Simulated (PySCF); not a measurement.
## C$_{3}$H$_{7}$NSi: excited-state calculation

The run: excited-state calculation of C$_{3}$H$_{7}$NSi, SMILES [SiH3]C[C@H]1C=N1. Method and program: TDA mPW1PW91/MINI, vertical, gas phase, core orbitals frozen in the response (PySCF 2.14.0).

The geometry comes from this level: GFN2-xTB. It belongs to a series of runs on one base structure; here: mPW1PW91/MINI; 3 states, TDA.

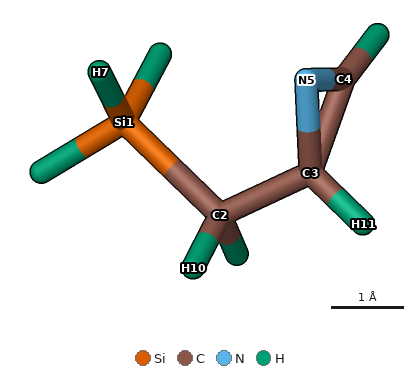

*The structure as given in the input (stick view, seen at a tilt; atoms are numbered from 1 in the order of the input).*

Bond lengths as drawn: C–C 1.45 to 1.51 Å, C–H 1.06 to 1.09 Å, C–N 1.25 to 1.50 Å, C–Si 1.91 Å and H–Si 1.46 to 1.47 Å.

## Key numbers

- outcome: converged
- total energy: −459.610172 hartree
- HOMO: −9.48 eV
- LUMO: −2.44 eV
- dipole moment: 2.06 D
- mean polarisability: 39.40 a.u.
- lowest excitation: 4.98 eV
- hardware: 1 CPU thread, shared host
- wall time: 5.8 s
- peak memory: 0.72 GiB

## Notes

Settings chosen away from the usual ones: mPW1PW91/MINI; 3 states, TDA.

## Input file
```
{"job": {"kind": "uv", "xc": "mPW1PW91", "basis": "MINI", "nstates": 3, "ntriplets": 0, "tda": true}, "charge": 0, "multiplicity": 1}
Si     1.543108    -0.080395     0.353044
C      0.174501    -0.062767    -0.972107
C     -1.181081     0.279077    -0.413840
C     -1.585515    -0.123110     0.919042
N     -1.272941     1.088991     0.846092
H      2.794962    -0.441952    -0.314413
H      1.653935     1.228431     0.985796
H      1.219978    -1.102709     1.355061
H      0.116213    -1.035994    -1.467983
H      0.426862     0.662307    -1.748791
H     -1.961400     0.470020    -1.147953
H     -1.927423    -0.882585     1.580025
```

The first line tells a small driver script what to run in PySCF; the rest is the geometry in Å.

Launched with:
```bash
OMP_NUM_THREADS=1 python <driver script> task.json out
```

## Output
```
coarse grid: 10288 points
cycle   1  E = -459.5586656151  dE =  7.147e-01  |g| = 3.252e-01  |ddm| = 5.178e+00
cycle   2  E = -459.5077787812  dE =  5.089e-02  |g| = 5.408e-01  |ddm| = 1.265e+00
cycle   3  E = -459.5961305544  dE = -8.835e-02  |g| = 5.756e-02  |ddm| = 7.545e-01
cycle   4  E = -459.5970670397  dE = -9.365e-04  |g| = 2.393e-02  |ddm| = 1.295e-01
cycle   5  E = -459.5972421918  dE = -1.752e-04  |g| = 3.685e-03  |ddm| = 4.044e-02
cycle   6  E = -459.5972463089  dE = -4.117e-06  |g| = 1.347e-03  |ddm| = 7.756e-03
final grid: 94152 points
cycle   7  E = -459.6101683098  dE = -5.649e-06  |g| = 3.271e-03  |ddm| = 1.548e-02
cycle   8  E = -459.6101653350  dE =  2.975e-06  |g| = 4.604e-03  |ddm| = 1.198e-02
cycle   9  E = -459.6101716286  dE = -6.294e-06  |g| = 8.805e-04  |ddm| = 7.147e-03
cycle  10  E = -459.6101718700  dE = -2.414e-07  |g| = 1.634e-04  |ddm| = 1.396e-03
cycle  11  E = -459.6101718789  dE = -8.888e-09  |g| = 1.015e-05  |ddm| = 2.934e-04
cycle  12  E = -459.6101718789  dE = -5.048e-11  |g| = 2.661e-06  |ddm| = 3.140e-05
```

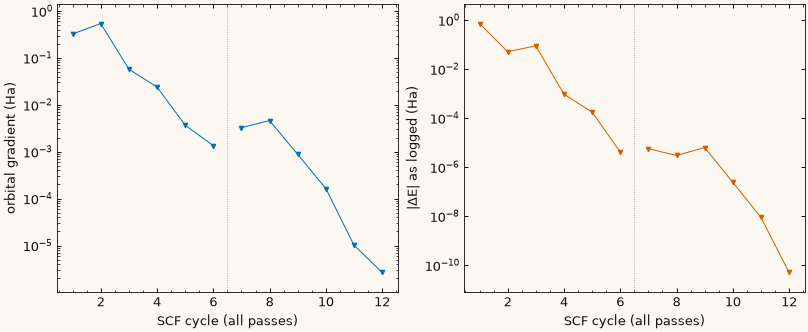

*Convergence of the self-consistent field: orbital gradient and size of the energy change against the SCF cycle. The dotted line marks the change from a coarse to the final integration grid.*

The first 6 cycles use a coarse grid, the final grid takes over at cycle 7, and the field converges after 12 cycles in all.

```
converged SCF energy = -459.6101718789

Static polarisability (au): isotropic 39.401, principal 33.835 40.478 43.890

Singlet excitations
state   eV       nm        f      main configurations
  1   4.9834    248.8   0.00371   H->L 0.99
  2   7.3731    168.2   0.00613   H-1->L 0.57, H-3->L 0.25
  3   8.0419    154.2   0.00552   H-2->L 0.63, H-3->L 0.28
```

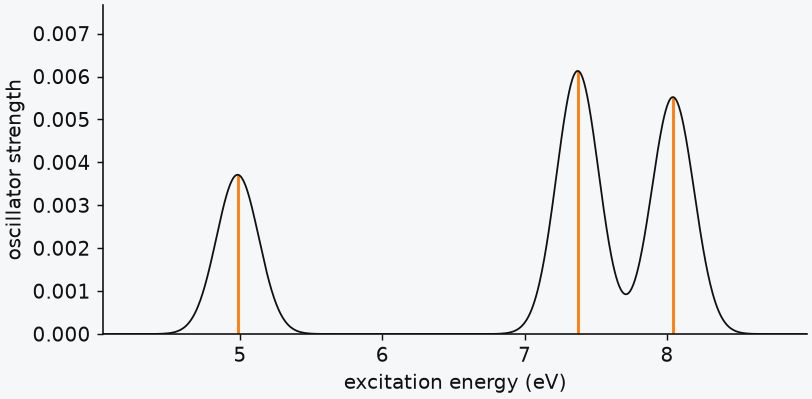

*Computed excitations as sticks (degenerate states added up, dark ones marked on the axis), with a Gaussian envelope of 0.35 eV full width at half maximum, scaled to the tallest.*

Of the 3 states the lowest lies at 4.98 eV (f = 0.004); the strongest line is at 7.37 eV, or 168 nm (f = 0.006).

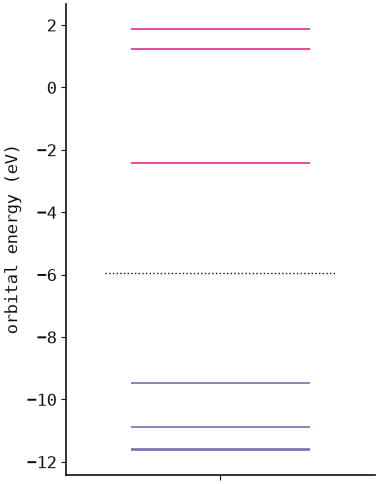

*Orbital energies near the frontier; the dotted line parts filled from empty levels, and levels within 0.02 eV of each other stand side by side.*

Highest filled −9.48 eV, lowest empty −2.44 eV, 7.04 eV apart.
